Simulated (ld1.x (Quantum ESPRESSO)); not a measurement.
# Rh: pseudopotential generation

System: rhodium (Rh, Z = 45), core [Kr], reference valence 4d6 5s0 5p0 (an ion of charge +3), valence charge 9.
Method: PAW potential, PBE, scalar-relativistic, made with ld1.x (Quantum ESPRESSO) 7.5.

## Summary

- outcome: generated, but the overlap operator is not positive, so unusable; ld1.x warns of wrong node counts
- ghost test: ghost state below the valence levels: p at -84.5 eV (s, d not tested) (spherical-Bessel basis up to 400 Ry, 20 bohr box)
- configuration tests: test run stopped at test 1 of 7 (negative rho)
- lowest eigenvalue of the overlap operator S in a Bessel basis (separate test): -6.4 (d channel); it is negative, so in a basis up to 400 Ry S is not positive definite
- clearest signs, in the scattering phases, of states that the all-electron atom lacks: d near −0.4 Ry
- range over which the phases arctan(r u′/u) at the test radius agree within 0.05 rad (a looser test near the poles than one of phase shifts): s: up to about 2.4 Ry; p: over the whole range computed; d: not judged
- hardware: 1 CPU thread, shared host
- wall time: 1.2 s

## Notes

The potential has a bound ghost state, so it can't be used as it stands. The scattering phases part by more than π/2 and stay apart in s from about 3.9 Ry: a level there is either far displaced or one that only the pseudo-atom has. The s and d channels couldn't be tested for ghost states or cutoffs, since the overlap operator isn't positive definite there. ld1.x warns that it found 1 node in place of 0 for 5s and 1 node in place of 0 for 5p. It picks states by counting nodes, so it can end on another state than the one meant. The reference test prints no difference at all for these shells, which can mean that ld1.x kept the all-electron value without solving for the state.

## The input
```
 &input
   title='Rh', zed=45., rel=1, dft='PBE', iswitch=3,
   config='[Kr] 4d6 5s0 5p0',
   nld=3, rlderiv=2.25, eminld=-5.0, emaxld=5.0, deld=0.02
 /
 &inputp
   pseudotype=3, lpaw=.true., tm=.true., lloc=-1, rcloc=1.40,
   nlcc=.true., new_core_ps=.true.,
   which_augfun='BESSEL', rmatch_augfun=1.30,
   file_pseudopw='Rh.UPF', file_wfcaegen='ae.wfc', file_wfcncgen='nc.wfc', file_beta='beta', file_chi='chi', file_wfcusgen='us.wfc'
 /
6
5S  1  0   0.00   0.00  1.40  1.75  0.0
5S  1  0   0.00  -0.50  1.40  1.75  0.0
5P  2  1   0.00   0.00  1.60  2.08  0.0
5P  2  1   0.00  -1.30  1.60  2.08  0.0
4D  3  2   6.00   0.00  1.60  1.85  0.0
4D  3  2   0.00   0.90  1.60  1.85  0.0
 &test
   configts(1)='4d6 5s0 5p0'
 /
```

## Input of the test run
```
 &input
   title='Rh', zed=45., rel=1, dft='PBE', iswitch=2,
   config='[Kr] 4d6 5s0 5p0'
 /
 &test
   file_pseudo='Rh.UPF', nconf=8,
   configts(1)='4d6 5s0 5p0',
   configts(2)='4d8 5s1 5p0',
   configts(3)='4d8 5s0 5p0',
   configts(4)='4d7 5s0 5p0',
   configts(5)='4d7 5s2 5p0',
   configts(6)='4d8 5s0 5p1',
   configts(7)='4d8 5s0.5 5p0',
   configts(8)='4d8.5 5s0.5 5p0'
 /
```

Command:
```bash
ld1.x < Rh.in > Rh.out
```

## Output
```
     Program LD1 v.7.5
     --------------------------- All-electron run ----------------------------

     Rh
     scalar relativistic calculation

     atomic number is 45.00
     dft =PBE   lsd =0 sic =0 latt =0  beta=0.20 tr2=1.0E-14
     Exchange-correlation= PBE
                           (   1   4   3   4   0   0   0)
     mesh =1233 r(mesh) =  98.82371 a.u. xmin = -7.00 dx = 0.01250
     1 Ry =  13.60569312 eV, c = 137.03599908

     n l     nl                  e(Ry)          e(Ha)          e(eV)
     1 0     1S 1( 2.00)     -1696.0419      -848.0210    -23075.8260
     2 0     2S 1( 2.00)      -248.2161      -124.1081     -3377.1521
     2 1     2P 1( 6.00)      -222.7293      -111.3647     -3030.3870
     3 0     3S 1( 2.00)       -46.5795       -23.2898      -633.7465
     3 1     3P 1( 6.00)       -38.2008       -19.1004      -519.7486
     4 0     4S 1( 2.00)        -8.7124        -4.3562      -118.5378
     4 1     4P 1( 6.00)        -6.3263        -3.1631       -86.0737
     3 2     3D 1(10.00)       -24.8079       -12.4039      -337.5286
     4 2     4D 1( 6.00)        -2.9040        -1.4520       -39.5112
     5 0     5S 1( 0.00)        -2.1818        -1.0909       -29.6848
     5 1     5P 1( 0.00)        -1.6633        -0.8317       -22.6309

     final scf error:  4.0E-15 reached in  28 iterations

     Etot =   -9563.865762 Ry,   -4781.932881 Ha, -130123.022630 eV

     Ekin =    9905.272101 Ry,    4952.636050 Ha,  134768.092505 eV
     Encl =  -22973.606246 Ry,  -11486.803123 Ha, -312571.836511 eV
     Eh   =    3779.227466 Ry,    1889.613733 Ha,   51419.009140 eV
     Exc  =    -274.759083 Ry,    -137.379541 Ha,   -3738.287764 eV

     normalization and overlap integrals

     s(1S/1S) =  1.000000  <r> =   0.0326  <r2> =    0.0014  r(max) =   0.0211
     s(2S/2S) =  1.000000  <r> =   0.1419  <r2> =    0.0237  r(max) =   0.1201
     s(2P/2P) =  1.000000  <r> =   0.1237  <r2> =    0.0187  r(max) =   0.0959
     s(3S/3S) =  1.000000  <r> =   0.3906  <r2> =    0.1746  r(max) =   0.3520
     s(3P/3P) =  1.000000  <r> =   0.3904  <r2> =    0.1771  r(max) =   0.3433
     s(4S/4S) =  1.000000  <r> =   0.9727  <r2> =    1.0704  r(max) =   0.8766
     s(4P/4P) =  1.000000  <r> =   1.0641  <r2> =    1.2932  r(max) =   0.9449
     s(3D/3D) =  1.000000  <r> =   0.3703  <r2> =    0.1639  r(max) =   0.2918
     s(4D/4D) =  1.000000  <r> =   1.3683  <r2> =    2.2073  r(max) =   1.1116
     s(5S/5S) =  1.000000  <r> =   2.4602  <r2> =    6.7710  r(max) =   2.2386
     s(5P/5P) =  1.000000  <r> =   2.8593  <r2> =    9.1549  r(max) =   2.6008

     ------------------------ End of All-electron run ------------------------

     --------------------- Generating PAW atomic setup --------------------

      Generating local potential from pseudized AE potential:
      Matching radius rcloc =   1.4000

      Local pseudo, rcloc= 1.410 Estimated cut-off energy=    11.93 Ry

      Computing core charge for nlcc:

       r > 1.03 : true rho core
      Core charge pseudized with two Bessel functions
      Integrated core pseudo-charge :  11.48
      Wfc-us  5S rcutus= 1.765  Estimated cut-off energy=    37.55 Ry
      Wfc-us  5S rcutus= 1.765  Estimated cut-off energy=    13.91 Ry
      Wfc-us  5P rcutus= 2.103  Estimated cut-off energy=    15.74 Ry
      Wfc-us  5P rcutus= 2.103  Estimated cut-off energy=    16.12 Ry
      Wfc-us  4D rcutus= 1.856  Estimated cut-off energy=    34.24 Ry
      Wfc-us  4D rcutus= 1.856  Estimated cut-off energy=    62.26 Ry

     Required augmentation: BESSEL   radius:    1.300000
     Suggested rho cutoff for augmentation:  58.05 Ry

     Estimated PAW energy = -304.262338 Ryd

     The PAW screened D coefficients
     7.50851     1.54446     0.00000     0.00000     0.00000     0.00000
     1.54446     0.71828     0.00000     0.00000     0.00000     0.00000
     0.00000     0.00000     0.18542     0.24124     0.00000     0.00000
     0.00000     0.00000     0.24124     0.31007     0.00000     0.00000
     0.00000     0.00000     0.00000     0.00000    -0.84844     0.77054
     0.00000     0.00000     0.00000     0.00000     0.77054    -0.59188

     The PAW descreened D coefficients (US)
    -1.39822     0.56186     0.00000     0.00000     0.00000     0.00000
     0.56186     1.46480     0.00000     0.00000     0.00000     0.00000
     0.00000     0.00000     1.01801     1.13007     0.00000     0.00000
     0.00000     0.00000     1.13007     1.25312     0.00000     0.00000
     0.00000     0.00000     0.00000     0.00000     3.47348    -1.59180
     0.00000     0.00000     0.00000     0.00000    -1.59180    -9.76838

     ------------------- End of pseudopotential generation -------------------

     --------------------------- All-electron run ----------------------------

     Rh
     scalar relativistic calculation

     atomic number is 45.00
     dft = SLA  PW   PBX  PBC   lsd =0 sic =0 latt =0  beta=0.20 tr2=1.0E-14
     Exchange-correlation=  SLA  PW   PBX  PBC
                           (   1   4   3   4   0   0   0)
     mesh =1233 r(mesh) =  98.82371 a.u. xmin = -7.00 dx = 0.01250
     1 Ry =  13.60569312 eV, c = 137.03599908

     n l     nl                  e(Ry)          e(Ha)          e(eV)
     1 0     1S 1( 2.00)     -1696.0419      -848.0210    -23075.8260
     2 0     2S 1( 2.00)      -248.2161      -124.1081     -3377.1521
     2 1     2P 1( 6.00)      -222.7293      -111.3647     -3030.3870
     3 0     3S 1( 2.00)       -46.5795       -23.2898      -633.7465
     3 1     3P 1( 6.00)       -38.2008       -19.1004      -519.7486
     4 0     4S 1( 2.00)        -8.7124        -4.3562      -118.5378
     4 1     4P 1( 6.00)        -6.3263        -3.1631       -86.0737
     3 2     3D 1(10.00)       -24.8079       -12.4039      -337.5286
     4 2     4D 1( 6.00)        -2.9040        -1.4520       -39.5112
     5 0     5S 1( 0.00)        -2.1818        -1.0909       -29.6848
     5 1     5P 1( 0.00)        -1.6633        -0.8317       -22.6309

     final scf error:  4.0E-15 reached in  28 iterations

     Etot =   -9563.865762 Ry,   -4781.932881 Ha, -130123.022630 eV

     Ekin =    9905.272101 Ry,    4952.636050 Ha,  134768.092505 eV
     Encl =  -22973.606246 Ry,  -11486.803123 Ha, -312571.836511 eV
     Eh   =    3779.227466 Ry,    1889.613733 Ha,   51419.009140 eV
     Exc  =    -274.759083 Ry,    -137.379541 Ha,   -3738.287764 eV

     normalization and overlap integrals

     s(1S/1S) =  1.000000  <r> =   0.0326  <r2> =    0.0014  r(max) =   0.0211
     s(2S/2S) =  1.000000  <r> =   0.1419  <r2> =    0.0237  r(max) =   0.1201
     s(2P/2P) =  1.000000  <r> =   0.1237  <r2> =    0.0187  r(max) =   0.0959
     s(3S/3S) =  1.000000  <r> =   0.3906  <r2> =    0.1746  r(max) =   0.3520
     s(3P/3P) =  1.000000  <r> =   0.3904  <r2> =    0.1771  r(max) =   0.3433
     s(4S/4S) =  1.000000  <r> =   0.9727  <r2> =    1.0704  r(max) =   0.8766
     s(4P/4P) =  1.000000  <r> =   1.0641  <r2> =    1.2932  r(max) =   0.9449
     s(3D/3D) =  1.000000  <r> =   0.3703  <r2> =    0.1639  r(max) =   0.2918
     s(4D/4D) =  1.000000  <r> =   1.3683  <r2> =    2.2073  r(max) =   1.1116
     s(5S/5S) =  1.000000  <r> =   2.4602  <r2> =    6.7710  r(max) =   2.2386
     s(5P/5P) =  1.000000  <r> =   2.8593  <r2> =    9.1549  r(max) =   2.6008

     ------------------------ End of All-electron run ------------------------

     Computing logarithmic derivative in   2.25265

       Warning: n=1, l=0 expected 0 nodes, found 1
       Setting wfc to zero for this iteration
       (This warning will only be printed once per wavefunction)

       Zero norm: self consistency problem; state:  2 (l=  0, j=0.0)

       Warning: n=2, l=1 expected 0 nodes, found 1
       Setting wfc to zero for this iteration
       (This warning will only be printed once per wavefunction)

       Zero norm: self consistency problem; state:  3 (l=  1, j=0.0)
     Computing logarithmic derivative in   2.25265
     Computing the partial wave expansion
     R is outside the sphere for l=    0 j= 0.00
     R is outside the sphere for l=    0 j= 0.00
     R is outside the sphere for l=    1 j= 0.00
     R is outside the sphere for l=    1 j= 0.00
     R is outside the sphere for l=    2 j= 0.00
     R is outside the sphere for l=    2 j= 0.00

     ---------------------- Testing the pseudopotential ----------------------

     Rh
     scalar relativistic calculation

     atomic number is 45.00   valence charge is  9.00
     dft = SLA  PW   PBX  PBC   lsd =0 sic =0 latt =0  beta=0.20 tr2=1.0E-14
     mesh =1233 r(mesh) =  98.82371 xmin = -7.00 dx = 0.01250

     n l     nl             e AE (Ry)        e PS (Ry)    De AE-PS (Ry)
     3 2     4D   1( 6.00)       -2.90402       -2.90402        0.00001
     1 0     5S   1( 0.00)       -2.18179       -2.18179        0.00000
     2 1     5P   1( 0.00)       -1.66334       -1.66334        0.00000

     eps = 5.7E-15  iter =  3

     Etot =   -9563.865762 Ry,   -4781.932881 Ha, -130123.022630 eV
     Etotps =  -304.262351 Ry,    -152.131176 Ha,   -4139.700178 eV

     Ekin =      90.398913 Ry,      45.199457 Ha,    1229.939872 eV
     Encl =    -143.713647 Ry,     -71.856824 Ha,   -1955.323783 eV
     Ehrt =      23.811451 Ry,      11.905726 Ha,     323.971301 eV
     Ecxc =    -274.759068 Ry,    -137.379534 Ha,   -3738.287568 eV
     (Ecc =     -19.726073 Ry,      -9.863037 Ha,    -268.386902 eV)

     ---------------------- End of pseudopotential test ----------------------
```

## Output of the test run (extracts)
```
     ---------------------- Testing the pseudopotential ----------------------

     Rh
     scalar relativistic calculation

     atomic number is 45.00   valence charge is  9.00
     dft =SLA  PW   PBX  PBC   lsd =0 sic =0 latt =0  beta=0.20 tr2=1.0E-14
     mesh =1233 r(mesh) =  98.82371 xmin = -7.00 dx = 0.01250

     n l     nl             e AE (Ry)        e PS (Ry)    De AE-PS (Ry)
     3 2     4D   1( 6.00)       -2.90402       -2.90402        0.00001
     1 0     5S   1( 0.00)       -2.18179       -2.18179        0.00000
     2 1     5P   1( 0.00)       -1.66334       -1.66334        0.00000

     eps = 5.7E-15  iter =  3

     Etot =   -9563.865762 Ry,   -4781.932881 Ha, -130123.022630 eV
     Etotps =  -304.262351 Ry,    -152.131176 Ha,   -4139.700178 eV

     Ekin =      90.398913 Ry,      45.199457 Ha,    1229.939872 eV
     Encl =    -143.713647 Ry,     -71.856824 Ha,   -1955.323783 eV
     Ehrt =      23.811451 Ry,      11.905726 Ha,     323.971301 eV
     Ecxc =    -274.759068 Ry,    -137.379534 Ha,   -3738.287568 eV
     (Ecc =     -19.726073 Ry,      -9.863037 Ha,    -268.386902 eV)

     ---------------------- End of pseudopotential test ----------------------
```

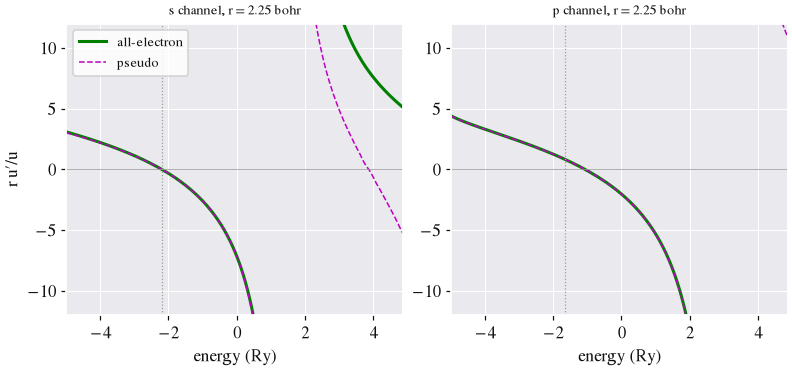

**Figure 1.** Logarithmic derivatives r u′/u at the test radius against energy, all-electron atom (solid) and pseudo-atom (dashed). Here u = r R(r). The dotted line marks the reference energy of the channel. Not drawn: d: not judged.

- Poles, where the radial function vanishes at the test radius: s: all-electron at 1.6 Ry, pseudo at 1.4 Ry; p: all-electron at 3.2 Ry, pseudo at 3.1 Ry.
- Zeros of the logarithmic derivative: s: all-electron -2.2 Ry, pseudo -2.2 and 3.9 Ry; p: all-electron -1.1 Ry, pseudo -1.1 Ry. The potential isn't sound: its ghost test gives ghost state below the valence levels: p at -84.5 eV (s, d not tested); its overlap operator has a negative eigenvalue, -6.4.

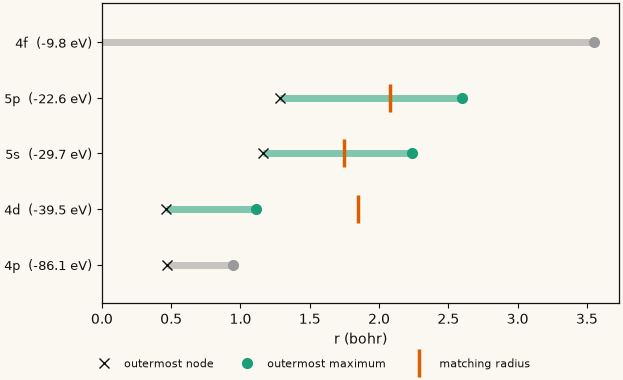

**Figure 2.** Outer shells of the all-electron reference atom: each bar runs from the outermost node (or the nucleus) to the outermost maximum of u(r); the tick is the radius chosen for the pseudo-wave. Shells without a tick have no pseudo-wave of their own. Levels, nodes and maxima are from ld1.x, scalar-relativistic.

- Radii against the shells: 4d: 1.85 bohr, outside the maximum; 5s: 1.75 bohr, between node and maximum; 5p: 2.08 bohr, between node and maximum.

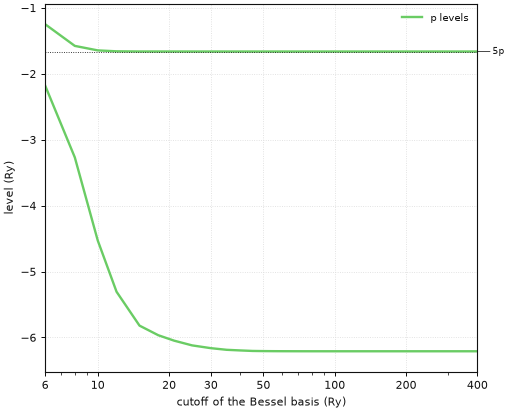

**Figure 3.** The pseudo-atom Hamiltonian at the reference potential is diagonalised in spherical Bessel functions (20 bohr box) up to the cutoff. Curves: the lowest levels of each channel that holds a bound state. Dotted lines: the all-electron valence levels.

- Ghost states: ghost state below the valence levels: p at -84.5 eV (s, d not tested). A ghost is a state of the pseudo-atom that lies below a valence level of its channel, or is bound in a channel without one, and matches no all-electron valence level; bound levels above the valence ones can be real empty states. The p ghost lies close to the 4p core level of the all-electron atom (-6.33 Ry), so the potential binds a state that should have stayed in the core. In Ry: p -6.21.
- All-electron valence levels: 5p: -1.66 Ry.
- Onset of the ghost: the lowest p curve lies clearly below the lowest valence level of its channel already at the lowest cutoff, 6 Ry, and ends at -6.21 Ry. The potential isn't sound: its overlap operator has a negative eigenvalue, -6.4.
